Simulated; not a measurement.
The calculation's input:

```
crystal:
  periodic: [false, false, false]
  atoms:
    - {symbol: C, position_ang: [0.425437, -2.340144, 1.389493]}
    - {symbol: C, position_ang: [0.200464, -1.235248, 0.669988]}
    - {symbol: C, position_ang: [2.587819, -0.236109, -1.093865]}
    - {symbol: N, position_ang: [-0.185730, 0.865043, -0.698376]}
    - {symbol: N, position_ang: [3.420643, -0.534618, -1.846581]}
    - {symbol: Si, position_ang: [-1.268294, -0.474533, -0.246832]}
    - {symbol: Si, position_ang: [-0.425280, 2.303791, -1.666812]}
    - {symbol: Si, position_ang: [1.233520, 0.226372, 0.107873]}
    - {symbol: H, position_ang: [1.408177, -2.570159, 1.819875]}
    - {symbol: H, position_ang: [-0.359808, -3.080876, 1.586596]}
    - {symbol: H, position_ang: [-2.426093, -0.042977, 0.589308]}
    - {symbol: H, position_ang: [-1.791524, -1.248751, -1.409522]}
    - {symbol: H, position_ang: [0.733599, 3.214165, -1.444144]}
    - {symbol: H, position_ang: [-0.522510, 1.981557, -3.120075]}
    - {symbol: H, position_ang: [-1.687882, 2.984734, -1.256253]}
    - {symbol: H, position_ang: [1.879979, 1.119574, 1.103119]}
basis:
  gaussian:
    orbitals: def2-SVPD
hamiltonian:
  xc: pbe0
output: {forces: true, orbitals: {seedname: orbitals}}
```

Launched as:

```sh
dft run input.yaml --threads 4 --pin off --max-ram 7830MiB --events-out events.jsonl --progress --plain --runs-dir runs
```

Geometry: B3LYP-D3(BJ)/def2-SVP.

These are results of an electronic-structure code, isolated molecule in a Gaussian basis; Kohn-Sham density functional theory, functional PBE0, not measurements.

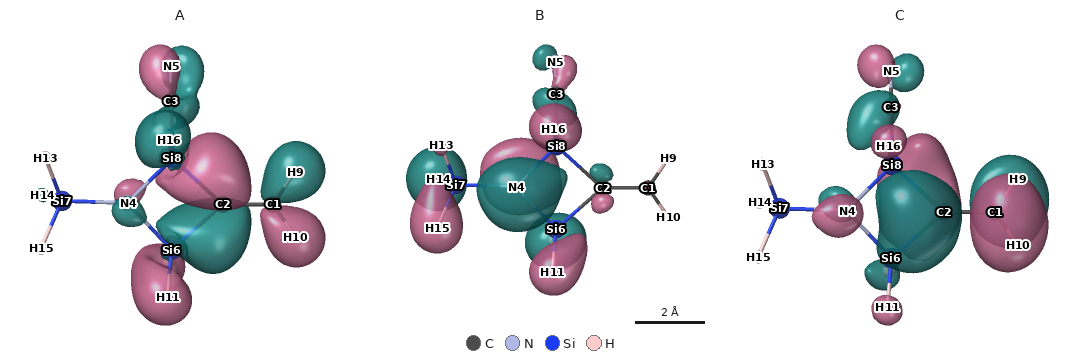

C3H8N2Si3. Three frontier orbitals at ±0.08 Å⁻³ᐟ² (teal and pink are the two phases), in no order.

Q: Order the three orbitals by energy and name them.

A: A is the HOMO−1 (−8.34 eV). It lies mainly on C2 (about 30 %), Si6 (about 15 %), Si8 (about 15 %) and C1 (about 10 %). B is the HOMO (−8.01 eV). It lies mainly on N4 (about 45 %), Si7 (about 10 %), Si6 (about 10 %) and H14 (about 5 %). C is the LUMO (−1.71 eV). Its weight (Hirshfeld) is mainly on C1 (about 35 %), C2 (about 20 %), Si8 (about 10 %) and Si6 (about 10 %).

Q: What is the HOMO–LUMO gap?

A: 6.30 eV between the orbital energies.

Timing: the run behind this (16 atoms in its input) took 8.7 s of wall time on 4 threads of Arm Neoverse V2. The host was shared, and the program was a development build.
